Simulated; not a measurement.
# Run report: MoTe$_{2}$, single-point calculation

System: MoTe$_{2}$ (slab, 3 atoms in the cell).
Method: DFT PBE+D3(BJ), scalar-relativistic, plane waves, PAW, PAW set soft_1, no spin polarisation.

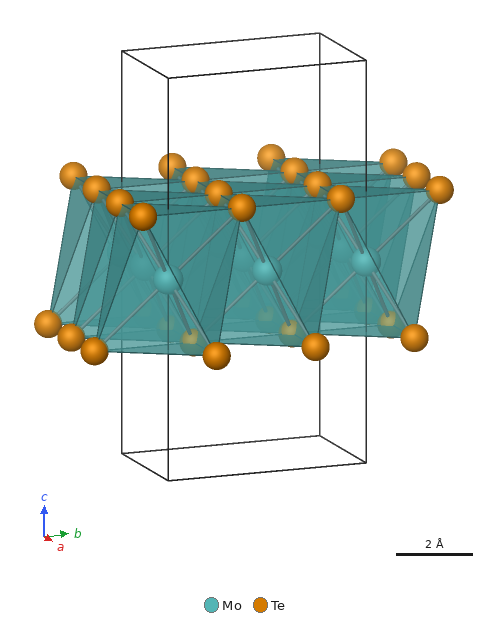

**Figure 1.** The input geometry (polyhedral view of the 2 × 2 repeat of the cell, with the vacuum cut short, seen slightly off an axis; polyhedra are completed across the faces of the cell). An atom can appear more than once, as a periodic image.

Results in brief

```csv
quantity,value
outcome,converged
electrons treated,46
free energy,−18917.6529 eV
"work function, top face",4.18 eV
"work function, bottom face",4.18 eV
Fermi energy,0.827 eV
gap on the k-point mesh,none (metallic)
work function (upper face),4.18 eV
largest force (length of the vector),0.001 eV/Å
hardware,"2 threads of AMD EPYC (Zen 5), 32 GiB of memory available, shared host"
wall time,3.1 s (CPU time 6 s)
peak memory,0.55 GiB
```

Remarks

The program warns: the exchange-correlation potential is rough where the density is thin.

Input file
```yaml
crystal:
  lattice:
    - [3.4444289661, 0.0, 0.0]
    - [-1.7222144831, 2.9829629862, 0.0]
    - [0.0, 0.0, 25.0106133632]
  atoms:
    - { symbol: Mo, position: [0.0, 0.0, 0.2549978782] }
    - { symbol: Te, position: [0.3333333333, 0.6666666667, 0.3300721402] }
    - { symbol: Te, position: [0.6666666667, 0.3333333333, 0.1799236162] }
basis:
  ecutwfc: 420
kpoints:
  mp_grid: { grid: [12, 12, 1] }
hamiltonian:
  xc: pbe
  pseudopotentials: { kind: paw, paw: { folder: soft_1 } }
  dispersion: d3bj
scf:
  occupations: { method: gaussian, width: 0.1 }
output:
  forces: true
  eigenvalues: true
  write_density: true
  write_potential: true
  elf: true
  volumetric_format: npy
efield:
  axis: 3
  dipole_correction: true
  ramp_width: 0.04
```

Launch command:
```bash
dft run input.yaml --threads 2 --pin off --max-ram 6144MiB --backend cpu --events-out ev --progress --plain --runs-dir out
```

Output
```
Engine: dft, x86_64-unknown-linux-gnu
Pseudopotentials: kind: paw
Pseudopotential: Mo, paw, valence charge 14, recommended cutoff 420 eV (normal), [file]
Pseudopotential: Te, paw, valence charge 16, recommended cutoff 420 eV (normal), [file]
Functional definition: PBE
  parameter kappa = 0.804
  parameter beta = 0.06672455060314922
  exchange = pbe_x(kappa = kappa, mu = beta*pi^2/3)
  correlation = pbe_c(beta = beta)
Crystal: 3 atoms, lattice volume = 256.974 Å³
Basis set: ecut = 420 eV, 4991 PW (Γ), exchange–correlation on 48×48×360 points (8 copies of the dense FFT grid, shifted against one another)
Bands: 28, of which v1, the nominal top of the filled ones, is band 23 counted from 1 (22 counted from 0)
Symmetry: 6 space group operations
k-points: 19 of 144 (time reversal used)
Non-local potential: Mo, projectors of the file, l = 0: 3, l = 1: 2, l = 2: 2, l = 3: 1
Non-local potential: Te, projectors of the file, l = 0: 2, l = 1: 2, l = 2: 2, l = 3: 1
PAW form: soft (Blöchl's): semilocal exchange-correlation on the pseudo side does not see the compensation charge
PAW one-centre angular grid: Mo, 590 points (default); XC on 64 Gauss nodes
PAW one-centre angular grid: Te, 590 points (default); XC on 64 Gauss nodes
Initial density: superposition of atomic densities (neutral atoms: chi_scale 0, normalization atom)
Initial wavefunctions: pseudopotential atomic-orbital guess
Functional: x = pbe(κ = 0.804, μ = 0.2195149727645171), c = pbe(β = 0.06672455060314922)
SCF iter   1: F=—  HF=-18918.287266 eV  |F-HF|=—  |Δ(HF+E_count)|=         —  Δρ=2.54e-2  dr2=2.28e0  ethr=3.10e-3  p=-0.000 e·Å  D=-1.48e-7 V/Å  ΔV_dip=0.00 eV  dr2_dipole=2.25e-8  V_vac-E_F(+/−)=4.90/4.90 eV  ⟨swp⟩=10.4  Hψ=2940  notcnv=0
efield: sawtooth ramp at fractional position 0.7350 (placed from the atoms, in the widest stretch of the axis that holds none; the zero of the levels goes with the place), width 0.0400; the density the first Hamiltonian is built on has a dipole p = -0.000 e·Å; the dipole correction subtracts the counter field D = -1.48e-7 V/Å, which shifts the + side's vacuum level by +0.00 eV against the − side's; the planar-averaged density in the ramp window peaks in size at 1.2e-6 e/Å³
preconditioner: auto → LDOS  [insulator: Δε(μ)=0.135 eV  Ē_g=7.633 eV  σ=0.100 eV  W_gap=0.63  n_scr=16 (ndim 8)  ℏωp=9.8 eV  f_vac=0.683  D(μ)=0.95/eV (n_scr^D=6)  ε∞_Penn≈2.7  β→1.0]
SCF iter   2: F=—  HF=-18918.115952 eV  |F-HF|=—  |Δ(HF+E_count)|=   1.71e-1  Δρ=2.22e-2  dr2=1.79e0  ethr=3.10e-3  p=-0.001 e·Å  D=-4.56e-4 V/Å  ΔV_dip=0.01 eV  dr2_dipole=6.73e-6  V_vac-E_F(+/−)=3.77/3.76 eV  ⟨swp⟩=3.1  Hψ=1332  notcnv=0  defer=11
SCF iter   3: F=—  HF=-18917.663922 eV  |F-HF|=—  |Δ(HF+E_count)|=   4.52e-1  Δρ=3.72e-3  dr2=5.10e-2  ethr=3.10e-3  p=0.000 e·Å  D=2.08e-4 V/Å  ΔV_dip=-0.01 eV  dr2_dipole=3.80e-7  V_vac-E_F(+/−)=4.24/4.24 eV  ⟨swp⟩=3.1  Hψ=1118  notcnv=0  defer=11
SCF iter   4: F=—  HF=-18917.653211 eV  |F-HF|=—  |Δ(HF+E_count)|=   1.07e-2  Δρ=6.05e-4  dr2=1.60e-3  ethr=1.11e-4  p=-0.000 e·Å  D=-1.90e-5 V/Å  ΔV_dip=0.00 eV  dr2_dipole=8.68e-10  V_vac-E_F(+/−)=4.21/4.21 eV  ⟨swp⟩=2.4  Hψ=934  notcnv=0  defer=8
SCF iter   5: F=—  HF=-18917.652975 eV  |F-HF|=—  |Δ(HF+E_count)|=   2.37e-4  Δρ=2.28e-4  dr2=3.86e-4  ethr=3.47e-6  p=0.000 e·Å  D=2.42e-5 V/Å  ΔV_dip=-0.00 eV  dr2_dipole=7.43e-9  V_vac-E_F(+/−)=4.17/4.17 eV  ⟨swp⟩=3.3  Hψ=1192  notcnv=0  defer=8
SCF iter   6: F=—  HF=-18917.652949 eV  |F-HF|=—  |Δ(HF+E_count)|=   2.51e-5  Δρ=5.64e-5  dr2=4.45e-6  ethr=8.38e-7  p=0.000 e·Å  D=1.68e-6 V/Å  ΔV_dip=-0.00 eV  dr2_dipole=1.19e-9  V_vac-E_F(+/−)=4.18/4.18 eV  ⟨swp⟩=2.1  Hψ=586  notcnv=0  defer=8
SCF iter   7: F=—  HF=-18917.652892 eV  |F-HF|=—  |Δ(HF+E_count)|=   5.71e-5  Δρ=1.35e-5  dr2=4.72e-7  ethr=9.67e-9  p=-0.000 e·Å  D=-3.61e-6 V/Å  ΔV_dip=0.00 eV  dr2_dipole=1.52e-9  V_vac-E_F(+/−)=4.18/4.18 eV  ⟨swp⟩=3.2  Hψ=1143  notcnv=0  defer=9
SCF iter   8: F=-18917.652892 eV  HF=-18917.652892 eV  |F-HF|=3.73e-8  |Δ(HF+E_count)|=   9.15e-8  Δρ=2.54e-6  dr2=1.12e-8  ethr=2.17e-10  p=0.000 e·Å  D=1.90e-6 V/Å  ΔV_dip=-0.00 eV  dr2_dipole=1.95e-10  V_vac-E_F(+/−)=4.18/4.18 eV  ⟨swp⟩=18.1  Hψ=4747  notcnv=0
SCF 1 converged in 8 iterations: F = -18917.652892 eV  dr2 = 1.12e-8
  greatest PAW one-centre occupation: 0.999 electrons in one spin orbital (limit 2), on the Mo atom at site 0 (counted from 0), in its partial waves of l = 0
WARN: The input density's exchange-correlation potential varies sharply where the density is thin. Do not read a vacuum level from v_tot or v_xc, or from such a field of the output density. On a cell that repeats whose density bears no net charge and no dipole along the vacuum's axis use v_es (v_loc + v_h of the components); under efield.dipole_correction with no amplitude use v_es + v_field, which holds any external_charges[].barrier, or the levels of the report's work_function block, which leave it out; under a non-zero efield.amplitude the vacuum is tilted and has no level; on a cell that repeats and bears such a dipole with no correction it is tilted too, and efield.dipole_correction with no amplitude gives each side of its ramp a level where efield: is served; in a cell that repeats whose density bears a net charge (total_charge, or a fill off its count) it is curved and has none; of a slab under crystal.periodic whose density bears no net charge use v_es, which has a level on each side, short of where the two are joined; of another it falls or rises all the way out and has none; of a slab beside external_charges read slab_vacuum_level instead, which it has where they leave it neutral. The grid or the basis barely resolves most such structure, and the values can differ between equally converged runs; as a rule a tighter scf.convergence.dr2_threshold does not remove it. Where the density itself ripples (under the LDA too) a higher basis.ecutwfc lessens it. The files hold the spikes' plane waves up to the density's cutoff. Files: v_tot and the like, and their columns of v_z.tsv (output.write_potential); v_xc and the like, and their columns of v_comp_z.tsv (output.write_potential_components); where files of the output density stand in their place, no point of their own thin density is over the threshold below, and this is of outcome.potential() and, of a run that writes arrays (npy), the arrays of these names. Measured: with its Gaussian average of σ = 0.25 Å subtracted twice, the exchange-correlation potential is over 0.1 eV at 22 of the grid points where the equally averaged density (valence and model cores) is under 1e-3 e/Å³, and 0.108 eV at the most among them, at an averaged density of 5.4e-9 e/Å³. See output.write_potential in the manual, Limitations
SCF converged after 8 iterations
Free energy (F): -18917.652892 eV
Harris-Foulkes:  -18917.652892 eV  (|F-HF|=3.73e-8)
Internal energy: -18917.647676 eV  (E = F + TS)
E sigma→0 (E₀):  -18917.650284 eV
Entropy (-TS):   -0.005217 eV (-1.739 meV/atom)
Fermi energy:    0.826721 eV
Dipole field:    D = -0.000015 V/Å  (p = -0.000021 e·Å, saw-weighted, corrected)
Work function:   Φ+ = 4.1767 eV   Φ− = 4.1763 eV
Levels:          The Fermi level and band energies are counted from a zero that moves with the ramp; work functions are not
--- Per-component energies (eV) ---
  E_band       = -1130.700666
  E_kinetic    = 767.646634
  E_local      = -50077.716471  (includes V_loc(G=0)·N_el)
  E_nonlocal   = 282.372945
  E_hartree    = 24636.985664
  E_xc         = -420.879382
  E_vxc        = -423.275326  (∫ρ·V_xc dr)
  E_paw        = -12555.803424  (= ΣΔE_a)
  E_vpaw       = -953.703681  (= ΣTr[D̂ρ^β])
  E_aug_tail   = 0.000231  (compensation charges beyond the density's cutoff)
  E_efield     = 0.000000  (sawtooth field / dipole correction)
  E_vefield    = 0.000000  (∫n·V_field dr)
  E_ewald      = 18450.975324
  E_disp       = -1.229197  (pairwise vdW)
  E_smearing   = -0.005217  (= −TS)
  E_closure    = 0.000000  (closes the sum)
  Σ components = -18917.652892   (vs F -18917.652892, Δ=0.00e0)
--- Forces (eV/Å), atoms counted from 1 ---
  atom   1  Mo    -0.00000000     0.00000000    -0.00000185
  atom   2  Te     0.00000000     0.00000000     0.00127574
  atom   3  Te     0.00000000    -0.00000000    -0.00127226
  max |Σ_I F_I| component: 1.63e-6 eV/Å
--- Band table (eV; the first three rows and the last of 19) ---
  k-point 0: bands = ["-60.4761", "-36.4279", "-36.4279", "-36.4206", "-36.4206", "-36.3467", "-36.3467", "-36.3404", "-36.3404", "-36.3215", "-36.3204", "-34.6191", "-34.4835", "-34.4835", "-12.6253", "-11.8635", "-4.9161", "-2.0995", "-1.5054", "-1.5054", "-0.6376", "0.1202", "0.1202", "2.5058", "2.5058", "4.2641", "4.5084", "4.5709"]
  k-point 1: bands = ["-60.4753", "-36.4275", "-36.4260", "-36.4215", "-36.4189", "-36.3474", "-36.3474", "-36.3422", "-36.3405", "-36.3207", "-36.3195", "-34.6143", "-34.4945", "-34.4857", "-12.5174", "-11.7888", "-4.7882", "-2.3960", "-1.4601", "-1.3413", "-0.6436", "-0.0584", "-0.0006", "2.0443", "2.5193", "3.8756", "4.3933", "4.4073"]
  k-point 2: bands = ["-60.4730", "-36.4264", "-36.4241", "-36.4206", "-36.4140", "-36.3509", "-36.3493", "-36.3455", "-36.3407", "-36.3186", "-36.3169", "-34.6015", "-34.5244", "-34.4917", "-12.2019", "-11.5710", "-4.4228", "-2.8947", "-1.4409", "-1.3945", "-0.9351", "-0.3945", "-0.2021", "1.4446", "2.4333", "2.8975", "4.0987", "4.7425"]
  k-point 18: bands = ["-60.4623", "-36.4271", "-36.4061", "-36.4061", "-36.4058", "-36.3619", "-36.3586", "-36.3586", "-36.3456", "-36.3071", "-36.3071", "-34.5933", "-34.5933", "-34.5402", "-9.9575", "-9.9575", "-4.3566", "-4.1502", "-4.1502", "-3.0267", "-2.2837", "-2.2837", "0.9467", "0.9467", "1.5726", "3.3088", "3.3088", "5.1831"]
```

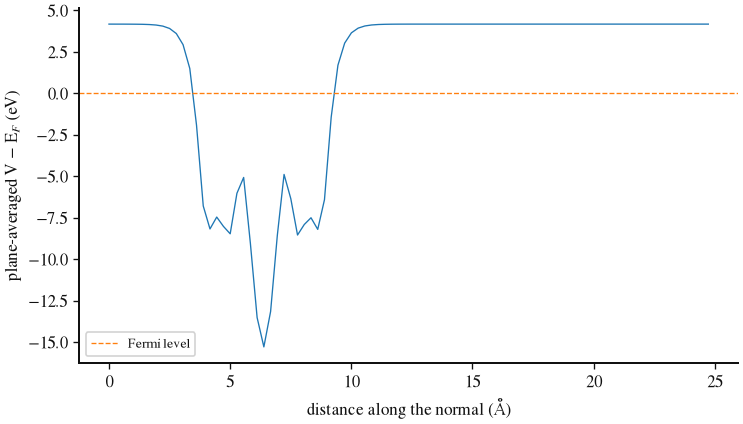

**Figure 2.** Plane average of the electrostatic potential energy of an electron across the cell, from the Fermi level. The vacuum level lies 4.18 eV above the Fermi level.

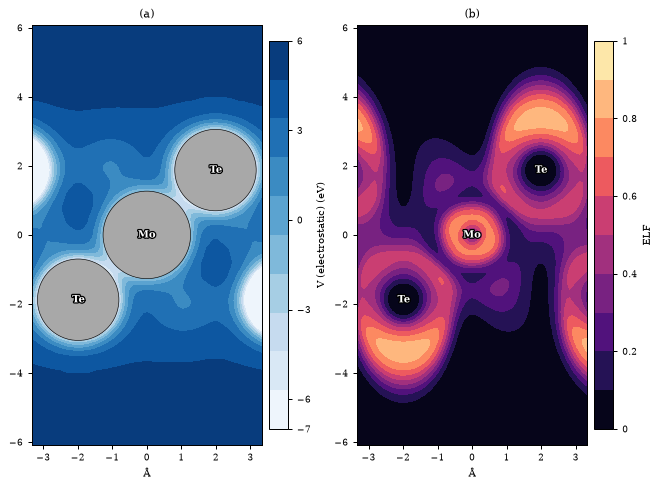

**Figure 3.** (a) electrostatic potential (local pseudopotential plus Hartree) felt by an electron; (b) electron localisation function on the (110) plane of the calculation cell, a cut from vacuum to vacuum. Grey discs, where drawn, cover atomic cores. The section cuts through Mo and Te sites. Te–Mo (2.73 Å): the ELF is about 0.45 at the midpoint. The strong features right at Mo lie inside the PAW spheres (semicore, d or f shells) and say nothing about bonding. The fields are those of the smooth PAW valence density.

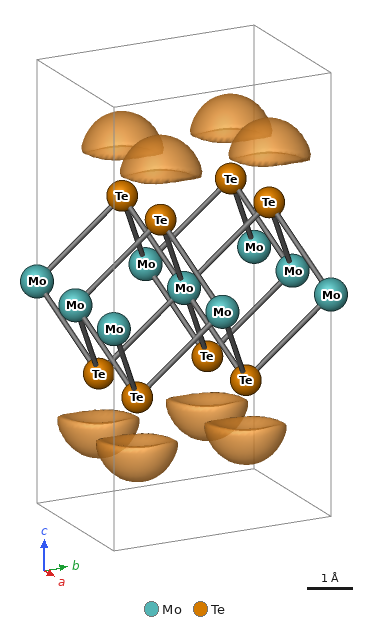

**Figure 4.** Isosurface of the ELF at 0.75 (orange), seen slightly off an axis. Only the valence region is drawn (cores and ρ < 0.01 e/Å³ removed). Sticks mark near contacts. Values along the shortest contacts: Te–Mo (2.73 Å): the ELF is about 0.45 at the midpoint.
